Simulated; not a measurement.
## Mending a single-point calculation on PbS2

System: PbS2 (Fm-3m, 3 atoms in the cell).
Method of run A: DFT, PBE, plane waves, PAW, no spin polarisation.

The structure was built on a prototype by a generator. Some settings of this run were made unusual or wrong on purpose. The geometry comes from this level: r2SCAN. Text and figures count atoms from 1; the logs count them from 0 in places.

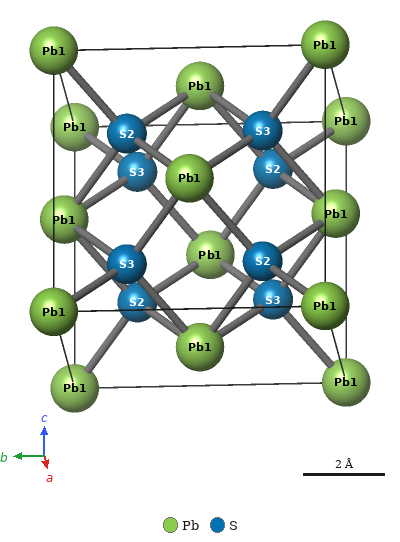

Fig. 1: The input geometry (ball-and-stick view of the cell 4 times as large as that of the calculation, set on its symmetry axes, seen at an oblique angle; atoms are numbered from 1 in the order of the input). An atom can appear more than once, as a periodic image. Near neighbours in the periodic cell (some may lie outside the picture): Pb has 8 S at 2.91 Å; S has 4 Pb at 2.91 Å.

## Input, run A
```yaml
crystal:
  lattice:
    - [0.0, 3.365205038, 3.365205038]
    - [3.365205038, 0.0, 3.365205038]
    - [3.365205038, 3.365205038, 0.0]
  atoms:
    - { symbol: Pb, position: [0.0, 0.0, 0.0] }
    - { symbol: S, position: [0.25, 0.25, 0.25] }
    - { symbol: S, position: [0.75, 0.75, 0.75] }
kpoints:
  mp_grid: { grid: [4, 4, 4] }
hamiltonian:
  xc: pbe
scf:
  occupations: { method: fermi_dirac, width: 0.02 }
  n_extra_bands: 4
  max_iter: 54
output:
  forces: true
  stress: true
  eigenvalues: true
basis:
  ecutwfc: 120
```

Command:
```bash
dft run input.yaml --threads 4 --pin off --max-ram 3686MiB --backend cpu --events-out ev --progress --plain --runs-dir out
```

Hardware: 4 threads of Arm Neoverse V2, 112 GiB of memory available, shared host.

## Output, shortened to warnings, some set-up lines, iterations and results (run A)
```
Warning: basis.ecutwfc = 120 eV is below the records' recommended 420 eV, and the density's cutoff is lower with it unless basis.ecutrho_ratio is high enough to keep the records' density cutoff: compare with a run at a higher cutoff
Basis set: ecut = 120 eV, 259 PW (Γ), exchange–correlation on 36×36×36 points (8 copies of the dense FFT grid, shifted against one another)
Symmetry: 48 space group operations
k-points: 8 of 64
Initial density: superposition of atomic densities (neutral atoms: chi_scale 0, normalization atom), corrected by the library's trained network
[...]
SCF iter   1: F=—  HF=-13633.262864 eV  |F-HF|=—  |Δ(HF+E_count)|=         —  Δρ=2.87e-1  dr2=4.66e1  ethr=1.77e-3  ⟨swp⟩=6.1  Hψ=701  notcnv=0
SCF iter   2: F=—  HF=-13612.811327 eV  |F-HF|=—  |Δ(HF+E_count)|=    2.05e1  Δρ=7.97e-2  dr2=3.58e0  ethr=1.77e-3  ⟨swp⟩=4.0  Hψ=568  notcnv=0
SCF iter   3: F=—  HF=-13611.438740 eV  |F-HF|=—  |Δ(HF+E_count)|=    1.37e0  Δρ=1.05e-2  dr2=1.36e-1  ethr=1.77e-3  ⟨swp⟩=2.2  Hψ=338  notcnv=0
SCF iter   4: F=—  HF=-13611.417445 eV  |F-HF|=—  |Δ(HF+E_count)|=   2.13e-2  Δρ=3.49e-3  dr2=2.27e-2  ethr=5.23e-4  ⟨swp⟩=2.0  Hψ=224  notcnv=0
SCF iter   5: F=—  HF=-13611.408867 eV  |F-HF|=—  |Δ(HF+E_count)|=   8.58e-3  Δρ=7.29e-4  dr2=5.58e-4  ethr=8.71e-5  ⟨swp⟩=2.4  Hψ=227  notcnv=0
SCF iter   6: F=—  HF=-13611.408840 eV  |F-HF|=—  |Δ(HF+E_count)|=   2.66e-5  Δρ=2.18e-4  dr2=5.00e-5  ethr=2.15e-6  ⟨swp⟩=2.4  Hψ=204  notcnv=0
SCF iter   7: F=—  HF=-13611.405551 eV  |F-HF|=—  |Δ(HF+E_count)|=   3.29e-3  Δρ=1.15e-4  dr2=8.17e-6  ethr=1.92e-7  ⟨swp⟩=2.0  Hψ=241  notcnv=0
SCF iter   8: F=—  HF=-13611.405551 eV  |F-HF|=—  |Δ(HF+E_count)|=   1.87e-7  Δρ=4.18e-5  dr2=1.05e-6  ethr=3.14e-8  ⟨swp⟩=1.0  Hψ=136  notcnv=0
SCF iter   9: F=-13611.405552 eV  HF=-13611.405552 eV  |F-HF|=6.44e-9  |Δ(HF+E_count)|=   9.52e-8  Δρ=6.82e-6  dr2=3.16e-8  ethr=3.85e-10  ⟨swp⟩=3.0  Hψ=509  notcnv=0
SCF 1 converged in 9 iterations: F = -13611.405552 eV  dr2 = 3.16e-8
SCF converged after 9 iterations
Free energy (F): -13611.405552 eV
Harris-Foulkes:  -13611.405552 eV  (|F-HF|=6.44e-9)
Internal energy: -13611.391583 eV  (E = F + TS)
E sigma→0 (E₀):  -13611.398567 eV
Entropy (-TS):   -0.013968 eV (-4.656 meV/atom)
Fermi energy:    6.679215 eV
--- Per-component energies (eV) ---
  E_band       = -103.370920
  E_kinetic    = 590.721871
  E_local      = -1274.748707  (includes V_loc(G=0)·N_el)
  E_nonlocal   = 267.176428
  E_hartree    = 427.648486
  E_xc         = -445.582926
  E_vxc        = -346.576444  (∫ρ·V_xc dr)
  E_paw        = -11489.989261  (= ΣΔE_a)
  E_vpaw       = -195.243847  (= ΣTr[D̂ρ^β])
  E_aug_tail   = 0.000619  (compensation charges beyond the density's cutoff)
  E_ewald      = -1686.618093
  E_smearing   = -0.013968  (= −TS)
  E_closure    = -0.000000  (closes the sum)
  Σ components = -13611.405552   (vs F -13611.405552, Δ=0.00e0)
--- Forces (eV/Å), atoms counted from 1 ---
  atom   1  Pb    -0.00000000    -0.00000000     0.00000000
  atom   2  S      0.00000000     0.00000000     0.00000000
  atom   3  S      0.00000000    -0.00000000     0.00000000
  max |Σ_I F_I| component: 5.55e-17 eV/Å
--- Stress (GPa, compression-positive) ---
        4.982777       0.000000       0.000000
        0.000000       4.982777       0.000000
       -0.000000       0.000000       4.982777
  P = ⅓ Tr σ = 4.9828 GPa (49.828 kbar)
```

**What went wrong, and how is the input to be mended?**

Some settings of this run were drawn to be unusual or wrong. It converged; results that depend on the unusual settings are not reference values. The program warns: the cutoff is below the recommended one.

A run of the same system that converges differs from this input as follows (lines with − go, lines with + come):
```diff
-  max_iter: 54
-basis:
-  ecutwfc: 120
```

## Output, shortened to warnings, some set-up lines, iterations and results (run B)
```
Basis set: ecut = 420 eV, 1459 PW (Γ), exchange–correlation on 64×64×64 points (8 copies of the dense FFT grid, shifted against one another)
Symmetry: 48 space group operations
k-points: 8 of 64
Initial density: superposition of atomic densities (neutral atoms: chi_scale 0, normalization atom), corrected by the library's trained network
[...]
SCF iter   1: F=—  HF=-13709.640705 eV  |F-HF|=—  |Δ(HF+E_count)|=         —  Δρ=1.89e-3  dr2=1.55e-3  ethr=1.77e-3  ⟨swp⟩=7.4  Hψ=797  notcnv=0
SCF iter   2: F=—  HF=-13709.639796 eV  |F-HF|=—  |Δ(HF+E_count)|=   9.09e-4  Δρ=4.79e-4  dr2=1.46e-4  ethr=5.96e-6  ⟨swp⟩=2.0  Hψ=336  notcnv=0
SCF iter   3: F=—  HF=-13709.639843 eV  |F-HF|=—  |Δ(HF+E_count)|=   4.68e-5  Δρ=2.58e-4  dr2=4.17e-5  ethr=5.61e-7  ⟨swp⟩=2.1  Hψ=250  notcnv=0
SCF iter   4: F=—  HF=-13709.639775 eV  |F-HF|=—  |Δ(HF+E_count)|=   6.76e-5  Δρ=8.75e-5  dr2=1.11e-5  ethr=1.60e-7  ⟨swp⟩=2.1  Hψ=208  notcnv=0
SCF iter   5: F=—  HF=-13709.639778 eV  |F-HF|=—  |Δ(HF+E_count)|=   2.26e-6  Δρ=4.05e-5  dr2=2.48e-6  ethr=4.27e-8  ⟨swp⟩=2.2  Hψ=182  notcnv=0
SCF iter   6: F=—  HF=-13709.639778 eV  |F-HF|=—  |Δ(HF+E_count)|=   1.37e-7  Δρ=2.11e-5  dr2=7.68e-7  ethr=9.55e-9  ⟨swp⟩=1.9  Hψ=148  notcnv=0
SCF iter   7: F=-13709.639777 eV  HF=-13709.639777 eV  |F-HF|=4.24e-8  |Δ(HF+E_count)|=   3.14e-7  Δρ=5.58e-6  dr2=5.95e-8  ethr=3.85e-10  ⟨swp⟩=3.9  Hψ=659  notcnv=0
SCF 1 converged in 7 iterations: F = -13709.639777 eV  dr2 = 5.95e-8
SCF converged after 7 iterations
Free energy (F): -13709.639777 eV
Harris-Foulkes:  -13709.639777 eV  (|F-HF|=4.24e-8)
Internal energy: -13709.625401 eV  (E = F + TS)
E sigma→0 (E₀):  -13709.632589 eV
Entropy (-TS):   -0.014377 eV (-4.792 meV/atom)
Fermi energy:    6.234625 eV
--- Per-component energies (eV) ---
  E_band       = -78.919563
  E_kinetic    = 497.845104
  E_local      = -1484.795344  (includes V_loc(G=0)·N_el)
  E_nonlocal   = 408.723825
  E_hartree    = 574.209578
  E_xc         = -412.121859
  E_vxc        = -303.518377  (∫ρ·V_xc dr)
  E_paw        = -11606.868664  (= ΣΔE_a)
  E_vpaw       = -345.601299  (= ΣTr[D̂ρ^β])
  E_aug_tail   = 0.000052  (compensation charges beyond the density's cutoff)
  E_ewald      = -1686.618093
  E_smearing   = -0.014377  (= −TS)
  E_closure    = 0.000000  (closes the sum)
  Σ components = -13709.639777   (vs F -13709.639777, Δ=0.00e0)
--- Forces (eV/Å), atoms counted from 1 ---
  atom   1  Pb     0.00000000    -0.00000000    -0.00000000
  atom   2  S      0.00000000    -0.00000000     0.00000000
  atom   3  S     -0.00000000    -0.00000000     0.00000000
  max |Σ_I F_I| component: 5.55e-17 eV/Å
--- Stress (GPa, compression-positive) ---
        1.026453      -0.000000      -0.000000
       -0.000000       1.026453      -0.000000
       -0.000000      -0.000000       1.026453
  P = ⅓ Tr σ = 1.0265 GPa (10.265 kbar)
```

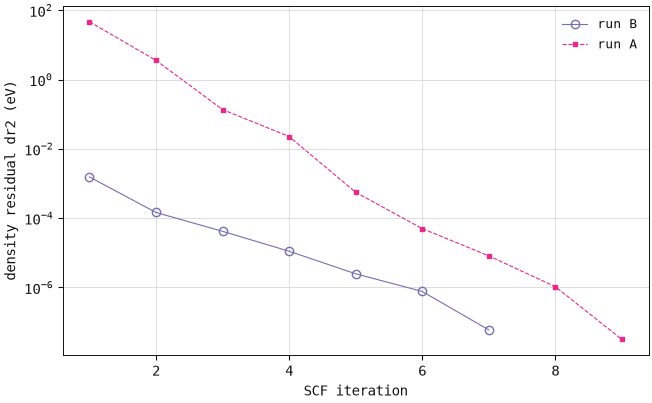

Fig. 2: Convergence of the two runs: density residual dr2 against the SCF iteration. Run B takes 7 iterations in all, and run A takes 9.

## The two runs side by side

| quantity | run A | run B |
| --- | --- | --- |
| outcome | converged | converged |
| free energy per atom (eV) | −4537.1352 | −4569.8799 |
| energy per atom, smearing taken to zero (eV) | −4537.1329 | −4569.8775 |
| gap on the mesh (eV) | 0.00 | 0.00 |
| pressure (GPa) | 4.98 | 1.03 |
| largest force (eV/Å) | 0.000 | 0.000 |
| SCF iterations | 9 | 7 |
| irreducible k-points | 8 | 8 |
| plane waves at Γ | 259 | 1459 |

The free energy of run B is 32744.7 meV per atom lower, which comes mainly from the change of cutoff or grids; a solver setting shouldn't move a converged energy. The pressure goes from 4.98 to 1.03 GPa. More plane waves can only lower the energy of a fixed Hamiltonian, so the higher cutoff gives the lower value. The SCF takes 7 iterations against 9. The plane waves at Γ go from 259 to 1459.

Notes on run B: Spin–orbit coupling is left out, which matters for Pb.

Time and hardware: of two timed runs behind this (inputs of 3 atoms), the shorter needed 0.28 s of wall time and the longer 0.42 s, on 4 threads of Arm Neoverse V2. For example: PBE single point, 0.42 s. The machines were shared, so the times are rough. The program was a development build.
